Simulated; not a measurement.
# SnGe (model cell, started as wurtzite): phonon inputs changed

Aim: a phonon run on SnGe (model cell, started as wurtzite) at the usual settings, then tests of other inputs against it.

Method: DFT LDA, scalar-relativistic, plane waves, PAW; PAW set soft_1.

The structure was built from a prototype and need not be the compound's stable phase.

## (1) Set-up

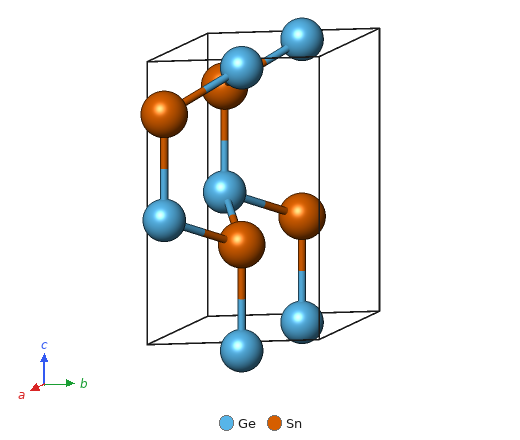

The starting structure, seen slightly off an axis (germanium blue, tin orange). 2×1×1 cells are drawn. Some periodic images of atoms are drawn too.

## (2) Modes at Γ

The cell comes from relaxations at this level that are not shown. The zone centre comes first: it holds the modes that light can see, as far as symmetry allows. No field response is asked, since the mesh shows no gap.

File input.yaml:

```yaml
crystal:
  lattice:
    - [4.2675118304, -2.9397e-06, 0.0]
    - [-2.1337533693, 3.6957751259, 0.0]
    - [0.0, 0.0, 7.0268211067]
  atoms:
    - { symbol: Ge, position: [0.3333333333, 0.6666666667, 0.0002850668] }
    - { symbol: Ge, position: [0.6666666667, 0.3333333333, 0.5002850668] }
    - { symbol: Sn, position: [0.3333333333, 0.6666666667, 0.3747149332] }
    - { symbol: Sn, position: [0.6666666667, 0.3333333333, 0.8747149332] }
kpoints:
  mp_grid: { grid: [12, 12, 6] }
hamiltonian:
  xc: lda
  pseudopotentials: { kind: paw, paw: { folder: soft_1 }, xc_functional: pbe }
scf:
  occupations: { method: methfessel_paxton, width: 0.2 }
output:
  eigenvalues: true
phonons:
  method: dfpt
```

Launch:

```console
dft run input.yaml --threads 4 --pin off --max-ram 10240MiB --backend cpu --events-out ev --progress --plain --runs-dir out
```

Numbers of over 12 decimals in the logs are rounded to 6 here.

The log of the run:

```text
Engine: dft, x86_64-unknown-linux-gnu
Pseudopotentials: kind: paw
Pseudopotential: Ge, paw, valence charge 14, recommended cutoff 420 eV (normal), soft_1/Ge.paw
Pseudopotential: Sn, paw, valence charge 14, recommended cutoff 420 eV (normal), soft_1/Sn.paw
Functional definition: SPW92
  exchange = slater_x
  correlation = pw_c
Crystal: 4 atoms, lattice volume = 110.825 Å³
Basis set: ecut = 420 eV, 2177 PW (Γ), exchange–correlation on 60×60×96 points (8 copies of the dense FFT grid, shifted against one another)
Bands: 34, of which v1, the nominal top of the filled ones, is band 28 counted from 1 (27 counted from 0)
Symmetry: 12 space group operations
k-points: 242 of 864 (irreducible under 2 space group operations, time reversal used)
Non-local potential: Ge, projectors of the file, l = 0: 2, l = 1: 2, l = 2: 3, l = 3: 1
Non-local potential: Sn, projectors of the file, l = 0: 2, l = 1: 2, l = 2: 2, l = 3: 1
PAW form: soft (Blöchl's): semilocal exchange-correlation on the pseudo side does not see the compensation charge
PAW frozen core: Ge, regenerated for the run's functional, and the local potential with it (the file was generated under x = pbe(κ = 0.804, μ = 0.219515), c = pbe(β = 0.066725))
PAW frozen core: Sn, regenerated for the run's functional, and the local potential with it (the file was generated under x = pbe(κ = 0.804, μ = 0.219515), c = pbe(β = 0.066725))
PAW one-centre angular grid: Ge, 590 points (default); XC on 64 Gauss nodes
PAW one-centre angular grid: Sn, 590 points (default); XC on 64 Gauss nodes
Initial density: superposition of atomic densities (chi_scale 0.1, normalization cell, long waves kept (reshape's long-wave potential 0.00 eV rms))
Initial wavefunctions: pseudopotential atomic-orbital guess
Functional: x = slater, c = lda
SCF iter   1: F=—  HF=-20190.746092 eV  |F-HF|=—  |Δ(HF+E_count)|=         —  Δρ=2.87e-2  dr2=1.08e0  ethr=3.10e-3  ⟨swp⟩=6.1  Hψ=35656  notcnv=0
preconditioner: auto → Resta (q_TF=auto, 2.435 Å⁻¹)  ε∞=2.6  [insulator: Δε(μ)=0.132 eV  Ē_g=20.894 eV  σ=0.200 eV  W_gap=0.52  n_scr=22 (ndim 8)  ℏωp=26.4 eV  f_vac=0.011  D(μ)=0.13/eV (n_scr^D=0)  ε∞_Penn≈2.6]
SCF iter   2: F=—  HF=-20190.495229 eV  |F-HF|=—  |Δ(HF+E_count)|=   2.51e-1  S|Δr|=    0.00e0  Δρ=1.57e-2  dr2=3.11e-1  ethr=1.94e-3  ⟨swp⟩=2.0  Hψ=11234  notcnv=0  defer=280
SCF iter   3: F=—  HF=-20190.414913 eV  |F-HF|=—  |Δ(HF+E_count)|=   8.03e-2  S|Δr|=    0.00e0  Δρ=2.29e-3  dr2=6.35e-3  ethr=5.56e-4  ⟨swp⟩=2.0  Hψ=9883  notcnv=0  defer=280
SCF iter   4: F=—  HF=-20190.414105 eV  |F-HF|=—  |Δ(HF+E_count)|=   8.09e-4  S|Δr|=    0.00e0  Δρ=8.67e-4  dr2=1.01e-3  ethr=1.13e-5  ⟨swp⟩=2.0  Hψ=14726  notcnv=0  defer=280
SCF iter   5: F=—  HF=-20190.413626 eV  |F-HF|=—  |Δ(HF+E_count)|=   4.79e-4  S|Δr|=    0.00e0  Δρ=3.73e-4  dr2=1.90e-4  ethr=1.81e-6  ⟨swp⟩=2.0  Hψ=14724  notcnv=0  defer=280
SCF iter   6: F=—  HF=-20190.413696 eV  |F-HF|=—  |Δ(HF+E_count)|=   7.03e-5  S|Δr|=    0.00e0  Δρ=9.35e-5  dr2=1.30e-5  ethr=3.39e-7  ⟨swp⟩=3.0  Hψ=15281  notcnv=0  defer=280
SCF iter   7: F=—  HF=-20190.413704 eV  |F-HF|=—  |Δ(HF+E_count)|=   7.79e-6  S|Δr|=    0.00e0  Δρ=1.70e-5  dr2=3.13e-7  ethr=2.31e-8  ⟨swp⟩=3.0  Hψ=15159  notcnv=0  defer=280
SCF iter   8: F=—  HF=-20190.413702 eV  |F-HF|=—  |Δ(HF+E_count)|=   1.46e-6  S|Δr|=    0.00e0  Δρ=2.61e-6  dr2=7.80e-9  ethr=5.60e-10  ⟨swp⟩=2.0  Hψ=14949  notcnv=0  defer=282
SCF iter   9: F=—  HF=-20190.413702 eV  |F-HF|=—  |Δ(HF+E_count)|=  4.87e-10  S|Δr|=    0.00e0  Δρ=4.49e-7  dr2=2.35e-10  ethr=1.39e-11  ⟨swp⟩=2.0  Hψ=14763  notcnv=0  defer=282
SCF iter  10: F=-20190.413702 eV  HF=-20190.413702 eV  |F-HF|=7.28e-12  |Δ(HF+E_count)|=  1.46e-11  S|Δr|=    0.00e0  Δρ=6.28e-8  dr2=4.38e-12  ethr=1.00e-12  ⟨swp⟩=10.7  Hψ=46598  notcnv=0
SCF 1 converged in 10 iterations: F = -20190.413702 eV  dr2 = 4.38e-12
  greatest PAW one-centre occupation: 0.998 electrons in one spin orbital (limit 2), on the Ge atom at site 0 (counted from 0), in its partial waves of l = 2
DFPT response loops at Γ: preconditioner auto → Kerker (q_TF=auto, 2.435 Å⁻¹) (partly filled bands, converged f_vac=0.067); β = 1.00, the filter's whole step (`scf.mixing.beta` (0.50) is not read by the response loops under this deck's `scf.mixing.preconditioner`; to damp them name `kerker` or `kerker_dos`, under which they read `scf.mixing.beta`, and type it under 1.00, their step now; both keys bind the ground state too); Broyden in place of MSR1
SCF converged after 10 iterations
Stability not checked: this state was not tested for a lower state beside it, because cold or Methfessel-Paxton smearing, or corrected tetrahedra, fill the levels in a way that the test cannot read (fill_not_monotonic; see scf.lower_state_search)
Free energy (F): -20190.413702 eV
Harris-Foulkes:  -20190.413702 eV  (|F-HF|=7.28e-12)
Internal energy: -20190.414611 eV  (E = F + TS)
E sigma→0 (E₀):  -20190.413930 eV
Entropy (-TS):   0.000909 eV (0.227 meV/atom)
Fermi energy:    8.194478 eV
--- Per-component energies (eV) ---
  E_band       = -552.488758
  E_kinetic    = 526.474674
  E_local      = -7178.722668  (includes V_loc(G=0)·N_el)
  E_nonlocal   = 739.896272
  E_hartree    = 3447.572338
  E_xc         = -393.211300
  E_vxc        = -294.046693  (∫ρ·V_xc dr)
  E_paw        = -12319.685007  (= ΣΔE_a)
  E_vpaw       = -1241.235497  (= ΣTr[D̂ρ^β])
  E_aug_tail   = 0.000583  (compensation charges beyond the density's cutoff)
  E_ewald      = -5017.405939
  E_core_change = 4.666435  (= ΣΔE_core)
  E_smearing   = 0.000909  (= −TS)
  E_closure    = -0.000000  (closes the sum)
  Σ components = -20190.413702   (vs F -20190.413702, Δ=0.00e0)
--- Band table (eV; the first three rows and the last of 242) ---
  k-point 0: bands = [... 24 lower, 6.8413, 7.5597, 7.8955, 8.0807, 8.3013, 8.3013, 10.3433, 10.3433, ... 2 higher]
  k-point 1: bands = [... 24 lower, 6.9096, 6.9096, 7.9748, 8.1430, 8.1430, 8.8974, 10.5013, 10.5013, ... 2 higher]
  k-point 2: bands = [... 24 lower, 7.1083, 7.1083, 7.7921, 7.7921, 8.2087, 8.9701, 10.8717, 10.8717, ... 2 higher]
  k-point 241: bands = [... 24 lower, 4.8019, 4.8019, 6.1121, 6.1121, 9.5182, 9.5182, 11.9683, 11.9683, ... 2 higher]
--- Phonons (Γ-DFPT): 4 representative perturbations + reference, on 242 of 864 k-points (Σ response iterations 12) ---
  k mesh reduced under 2 symmetry operations, with k and −k counted as one. Each operation leaves every solved perturbation unchanged. A smaller set is not used because it would not reduce the number of displacements times k-points to solve
  ASR residual: 8.090e-5 → 0.000e0 eV/Å²; symmetrization residual: 1.946e-4 eV/Å²
  ASR residual per site (eV/Å²): 8.09e-5 8.09e-5 6.14e-5 6.14e-5
  Γ frequencies (cm⁻¹): 0.00 0.00 0.00 36.97 36.97 158.17 207.64 227.19 227.19 236.20 237.01 237.01
  non-analytic LO–TO correction: not included (Born effective charges unavailable; polar crystals: no LO–TO splitting at Γ)
```

The job ended after 37 s (4 threads of AMD EPYC 9R45 (Zen 5), shared host; peak memory 3 GiB).

This step gave:

```
volume per atom                                         : 27.71 Å³
gap on the k-mesh                                       : 0 eV
sum-rule residual before enforcement                    : 8.09e-5 eV/Å²
point group                                             : 6mm
highest optical mode at the zone centre (no LO-TO term) : 237.0 cm⁻¹
lowest optical zone-centre mode                         : 36.97 cm⁻¹
```

Patterns of degenerate modes are one choice out of their space. Modes at Γ, with each element's share of the kinetic energy:

| mode | frequency (cm⁻¹) | symmetry | Ge % | Sn % |
| --- | --- | --- | --- | --- |
| 1 | 0.0 | acoustic | 38 | 62 |
| 2 | 0.0 | acoustic | 38 | 62 |
| 3 | 0.0 | acoustic | 38 | 62 |
| 4 | 37.0 | E2 | 38 | 62 |
| 5 | 37.0 | E2 | 38 | 62 |
| 6 | 158.2 | B1 | 9 | 91 |
| 7 | 207.6 | B1 | 91 | 9 |
| 8 | 227.2 | E2 | 62 | 38 |
| 9 | 227.2 | E2 | 62 | 38 |
| 10 | 236.2 | A1 | 62 | 38 |
| 11 | 237.0 | E1 | 62 | 38 |
| 12 | 237.0 | E1 | 62 | 38 |

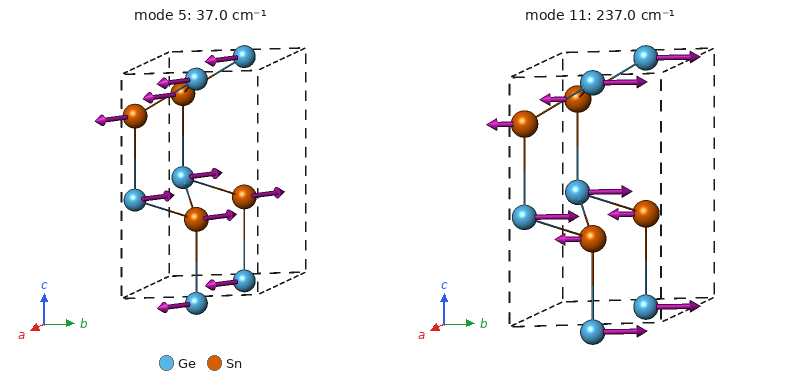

Displacement patterns of modes 5 and 11 at Γ; arrows are exaggerated. 2×1×1 cells are drawn. Some periodic images of atoms are drawn too.

Before it was imposed, the acoustic sum rule was missed by 8.1e-5 eV/Å². Small misses are needed for a sound result but don't prove that mesh and cutoff are converged. The lowest optical mode is real, 37.0 cm⁻¹.

## (3) Response at finite wavevector

Stability and thermal properties need the whole zone. Linear response on a 3×3×2 q mesh gives force constants as far as a supercell of that size would.

Changes to input.yaml since step 2:

```diff
@@ -21 +21,9 @@
   method: dfpt
+  qmesh: [3, 3, 2]
+  temperatures: { t_max: 1000, t_step: 50 }
+  qpath:
+    path:
+      - [[0.0, 0.0, 0.0], [0.5, 0.0, 0.0], [0.33333333, 0.33333333, 0.0], [0.0, 0.0, 0.0], [0.0, 0.0, 0.5], [0.5, 0.0, 0.5], [0.33333333, 0.33333333, 0.5], [0.0, 0.0, 0.5]]
+      - [[0.5, 0.0, 0.5], [0.5, 0.0, 0.0]]
+      - [[0.33333333, 0.33333333, 0.5], [0.33333333, 0.33333333, 0.0]]
+    npoints: 10
```

The log of the run:

```text
Warning: phonons: the dynamical matrix that this run interpolates holds no multipole term above the dipole-dipole one, and a site of this crystal is no centre of inversion, so its interpolated transverse optical and acoustic branches and sound speeds can stay off near Gamma, and the density of states and the thermodynamics with them. What a run solves at a wave vector of phonons.qpoints, Gamma apart, where the deck admits one, is free of this, and under fd what a larger phonons.supercell samples
[...]
Crystal: 4 atoms, lattice volume = 110.825 Å³
Basis set: ecut = 420 eV, 2177 PW (Γ), exchange–correlation on 60×60×96 points (8 copies of the dense FFT grid, shifted against one another)
Bands: 34, of which v1, the nominal top of the filled ones, is band 28 counted from 1 (27 counted from 0)
Symmetry: 12 space group operations
k-points: 76 of 864 (time reversal used)
[...]
SCF iter   1: F=—  HF=-20190.746090 eV  |F-HF|=—  |Δ(HF+E_count)|=         —  Δρ=2.87e-2  dr2=1.08e0  ethr=3.10e-3  ⟨swp⟩=6.1  Hψ=11189  notcnv=0
[...]
SCF iter  10: F=-20190.413702 eV  HF=-20190.413702 eV  |F-HF|=3.64e-12  |Δ(HF+E_count)|=  2.55e-11  S|Δr|=    0.00e0  Δρ=6.29e-8  dr2=4.41e-12  ethr=1.00e-12  ⟨swp⟩=10.3  Hψ=14387  notcnv=0
SCF 1 converged in 10 iterations: F = -20190.413702 eV  dr2 = 4.41e-12
[...]
iter 1 solved again at ethr=3.49e-7 eV; its pass at ethr=3.10e-3 eV (dr2=1.95e-4 eV) is discarded
SCF iter   1: F=—  HF=-20190.413703 eV  |F-HF|=—  |Δ(HF+E_count)|=         —  Δρ=1.70e-6  dr2=1.70e-9  ethr=3.49e-7  ⟨swp⟩=3.2  Hψ=16769  notcnv=0
eigensolver tolerance schedule: the retry pair's looser diagonalisation over-reported the residual by 114665.49 of it (diagonalisation noise at an unbounded share of the residual, at the tolerance the schedule requests for it); recorded, not acted on — ethr = c·dr2/N_el stays at c = 1.0e-1
[...]
SCF iter   2: F=—  HF=-20190.413702 eV  |F-HF|=—  |Δ(HF+E_count)|=   6.84e-7  S|Δr|=    0.00e0  Δρ=9.73e-7  dr2=5.40e-10  ethr=3.04e-12  ⟨swp⟩=4.0  Hψ=7402  notcnv=0
[...]
SCF iter   7: F=-20190.413702 eV  HF=-20190.413702 eV  |F-HF|=7.28e-12  |Δ(HF+E_count)|=  7.28e-12  S|Δr|=    0.00e0  Δρ=5.16e-8  dr2=1.66e-12  ethr=1.00e-12  ⟨swp⟩=2.1  Hψ=5182  notcnv=0
SCF 2 converged in 7 iterations: F = -20190.413702 eV  dr2 = 1.66e-12
[...]
phonons: the bands overlap, so this run is a metal and interpolates without the dipole-dipole term. If the crystal is really an insulator or semiconductor, its LO-TO splitting is missing
NSCF: frozen V_eff on 76 k-points
[...]
DFPT response loops at q = (0, 0, 0) (fractional): preconditioner auto → Kerker (q_TF=auto, 2.435 Å⁻¹) (partly filled bands, converged f_vac=0.067); β = 1.00, the filter's whole step (`scf.mixing.beta` (0.50) is not read by the response loops under this deck's `scf.mixing.preconditioner`; to damp them name `kerker` or `kerker_dos`, under which they read `scf.mixing.beta`, and type it under 1.00, their step now; both keys bind the ground state too); Broyden in place of MSR1
[...]
SCF converged after 10 iterations
[...]
Free energy (F): -20190.413702 eV
[...]
Internal energy: -20190.414611 eV  (E = F + TS)
E sigma→0 (E₀):  -20190.413930 eV
Entropy (-TS):   0.000909 eV (0.227 meV/atom)
Fermi energy:    8.194478 eV
[...]
--- Band table (eV; the first three rows and the last of 76) ---
  k-point 0: bands = [... 24 lower, 6.8413, 7.5597, 7.8955, 8.0807, 8.3013, 8.3013, 10.3433, 10.3433, ... 2 higher]
  k-point 1: bands = [... 24 lower, 6.9096, 6.9096, 7.9748, 8.1430, 8.1430, 8.8974, 10.5013, 10.5013, ... 2 higher]
  k-point 2: bands = [... 24 lower, 7.1083, 7.1083, 7.7921, 7.7921, 8.2087, 8.9701, 10.8717, 10.8717, ... 2 higher]
  k-point 75: bands = [... 24 lower, 4.3291, 4.3291, 6.3455, 6.3455, 9.2692, 9.2692, 11.9262, 11.9262, ... 2 higher]
--- Phonons (Γ-DFPT): 4 representative perturbations + reference (Σ response iterations 13) ---
  ASR residual: 5.051e-5 → 0.000e0 eV/Å²; symmetrization residual: 1.121e-5 eV/Å²
  ASR residual per site (eV/Å²): 1.37e-5 1.37e-5 5.05e-5 5.05e-5
[...]
--- Phonons (arbitrary-q DFPT): 6 irreducible q on the 3×3×2 mesh ---
  q = [0.0000, 0.0000, 0.0000] (star 1, of the zone-centre solve; hermiticity 1.07e-6, symmetrization 5.36e-7): -0.00 -0.00 0.00 36.97 36.97 158.17 207.64 227.19 227.19 236.20 237.01 237.01
  q = [0.0000, 0.0000, -0.5000] (star 1, 4 solved perturbations in 1072 linear systems a pass and spin channel, the states on 436 of 864 k-point pairs; hermiticity 1.23e-5, symmetrization 2.36e-6): 36.56 36.56 36.56 36.56 102.65 102.65 225.99 225.99 232.29 232.29 232.29 232.29
[...]
sum rule: each row above includes the acoustic sum rule's correction from the zone centre's row sums; it moved no ω² by more than (0.34 cm⁻¹)²
  mesh force constants: q→R imaginary residual 1.25e-16; ASR residual 5.051e-5 → 0.000e0 eV/Å²; symmetrization residual 7.105e-15 eV/Å²
  interpolated dispersion: 93 rows × 12 modes
  density of states and harmonic sums: on the 18×18×10 q-mesh, interpolated from the force constants of a 3×3×2 supercell (no non-analytic term)
  largest difference from the sums on the solved wave vectors: F 3.95e-2 eV, S 5.38e-5 and C_V 1.43e-5 eV/K
  zero-point energy: 0.112054 eV/cell   skipped modes (ω ≤ 0): 3   left out of the sums: 7.72e-5 of the cell's modes: C_V's classical limit lies that fraction below 3 k_B per atom; for a crystal, a wire or a layer, F and S can be off by more, and a phonons.interpolated_qmesh denser along its periods is the remedy for the sampling
```

Run time: 13 min. Hardware: 4 threads; peak memory 5.9 GiB.

This step gave:

```
sum-rule residual before enforcement                       : 5.05e-5 eV/Å²
lowest frequency on the path                               : 0 cm⁻¹
highest frequency on the path or at a solved wavevector    : 237.0 cm⁻¹
mean frequency                                             : 150.6 cm⁻¹
Debye temperature (second moment)                          : 313 K
logarithmic mean frequency                                 : 126.3 cm⁻¹
lowest mode on the q mesh (acoustic modes at Γ apart)      : 36.56 cm⁻¹
zero-point energy per atom                                 : 28.01 meV
heat capacity at 300 K                                     : 23.65 J/(mol atoms K)
vibrational entropy at 300 K                               : 38.12 J/(mol atoms K)
edges of the widest gap between branches, on path and mesh : 158.2, 182.6 cm⁻¹
```

Frequencies (cm⁻¹) solved at each irreducible wavevector; negative means imaginary. Frequencies by wavevector, by row:

| q in reciprocal lattice units | star | mode 1 | mode 2 | mode 3 | mode 4 | mode 10 | mode 11 | mode 12 |
| --- | --- | --- | --- | --- | --- | --- | --- | --- |
| 0 0 0 | 1 | 0 | 0 | 0 | 37 | 236.2 | 237 | 237 |
| 0 0 -0.5 | 1 | 36.6 | 36.6 | 36.6 | 36.6 | 232.3 | 232.3 | 232.3 |
| 0 0.3333 0 | 6 | 39.4 | 49.2 | 55.6 | 77.6 | 227.5 | 231.2 | 234.5 |
| 0 0.3333 -0.5 | 6 | 50.1 | 50.1 | 57.3 | 57.3 | 224.8 | 228.9 | 228.9 |
| 0.3333 0.3333 0 | 2 | 73 | 73.2 | 73.2 | 75.4 | 226.1 | 226.1 | 234.9 |
| 0.3333 0.3333 -0.5 | 2 | 47.6 | 47.6 | 77.5 | 77.5 | 223.7 | 226.9 | 226.9 |

Symmetry leaves 6 wavevectors to solve. The lowest mode among them, the acoustic zeros apart, lies at q = (0, 0, -0.5) and is real, 36.6 cm⁻¹.

[end of part 1 of 2]

[Logs are printed without paths, hosts, clocks, repeated set-up lines and the standing remarks that a program may print on its own settings, such as how far it seeks lower states.]

[Hosts, paths, dates, database ids (printed as entryN), source tags and the programs' standing remarks are cut or masked in the printed files.]
